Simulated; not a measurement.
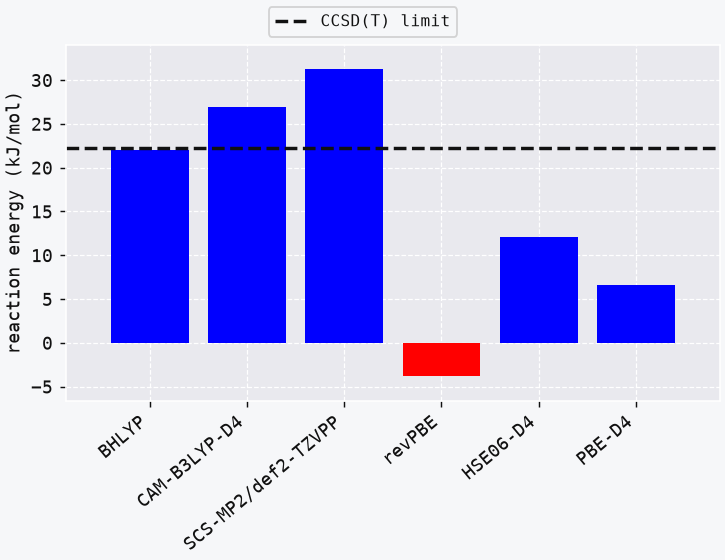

Electronic reaction energy of C₂H₁₀BNSi (CBN[SiH2]C) + ZnNH₃ ([NH2][ZnH]) → CH₇NSiZn (C[SiH2][Zn][NH2]) + CH₆BN (CBN) (SMILES in brackets) at several levels (functionals in def2-TZVPP unless a basis is named), isolated molecules at PBE0-D4 triple-zeta geometries, minima by their frequencies, no zero-point or thermal terms. The line is frozen-core CCSD(T) at the basis limit (MP2 extrapolated from triple and quadruple zeta, plus CCSD(T) less MP2 in a smaller set). Choice of cores on heavy atoms: Zn/Cu 3s3p. No dispersion term is added to BHLYP and revPBE. The distance of SCS-MP2/def2-TZVPP to the limit includes basis error.

### What range do the values span, the line included?

From −3.8 kJ/mol (revPBE) to 31.2 kJ/mol (SCS-MP2/def2-TZVPP).

### What do zero-point energy and temperature add?

Zero-point change 8.2 kJ/mol; at 298.15 K and 1 bar the CCSD(T) limit plus thermal terms gives an enthalpy of reaction of 32.6 and a free energy of 24.2 kJ/mol (harmonic PBE0-D4 modes, ideal gas).

Known limits of this run: no scalar relativity up to krypton; one conformer of each flexible molecule.
